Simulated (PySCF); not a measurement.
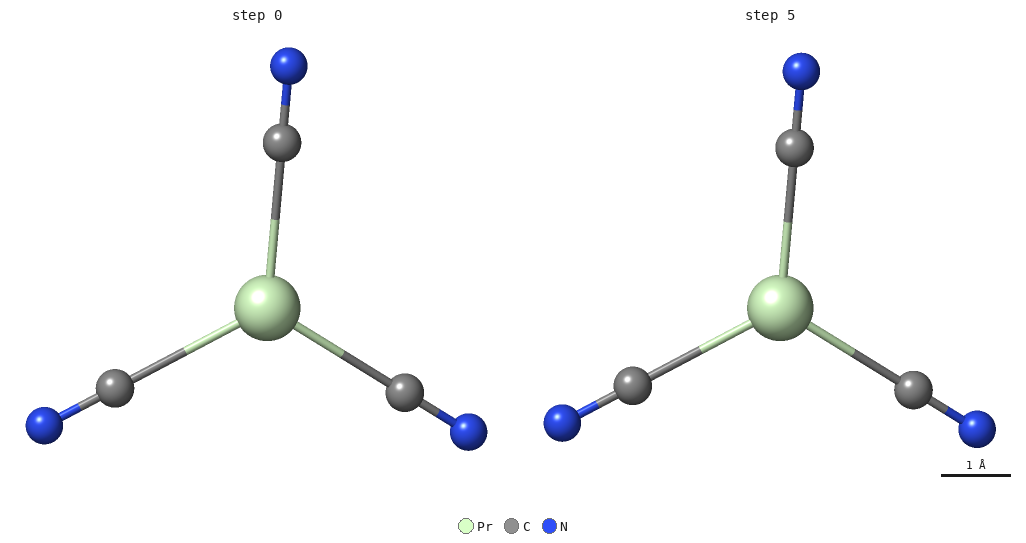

The structure of PrC$_{3}$N$_{3}$ before (left) and after (right) a relaxation, at one scale.

Style: ball-and-stick. Shown at a tilt.

All numbers below come from PySCF 2.14.0, RKS PBE0, Pr lcecp-1-SVP with ECP48, C def2-SVP, N def2-SVP; non-relativistic Hamiltonian with scalar-relativistic core potentials; density fitting.

Input
```
mol = gto.M(atom='''
Pr    -0.00000     0.00000    -0.00000
C      2.52221    -0.00001    -0.00000
N      3.69224    -0.00001    -0.00000
C     -1.26110     2.18430     0.00000
N     -1.84611     3.19757     0.00000
C     -1.26111    -2.18429    -0.00000
N     -1.84612    -3.19757    -0.00000''',
    basis={'Pr': 'lcecp-1-SVP', 'C': 'def2-SVP', 'N': 'def2-SVP'},
    ecp={'Pr': 'lcecp-1-SVP'},
    charge=0, spin=0)
mf = dft.RKS(mol, xc='PBE0')
mf.grids.atom_grid = (50, 194)  # f atoms: at least (60, 302), unpruned
mf = mf.density_fit()  # Pr AutoAux, C def2-universal-JKFIT, N def2-universal-JKFIT
mf.conv_tol = 1e-08; mf.max_cycle = 55
mf.kernel(dm0)
# quasi-Newton relaxation in Cartesian coordinates to a largest gradient under 0.00045 Eh/bohr, steps kept in the point group
```

Command:
```bash
OMP_NUM_THREADS=2 python run.py
```

What changed between the two?

The largest moves after the best rigid fit, 0.082 Å, are those of N3, N5 and N7. By element the largest moves are N 0.082 Å, C 0.079 Å. Pr stays in place. Near-neighbour distances that change, for instance: Pr1–C2 2.522 → 2.443 Å. After 5 geometry steps the energy has fallen by 0.095 eV. Largest force component: 0.38 eV/Å at the start, 0.0018 eV/Å at the end.

Run time: the PySCF run behind this (7 atoms in its input) needed 24 s of wall time on 2 threads of Arm Neoverse V2. The host was shared, so the time is rough.
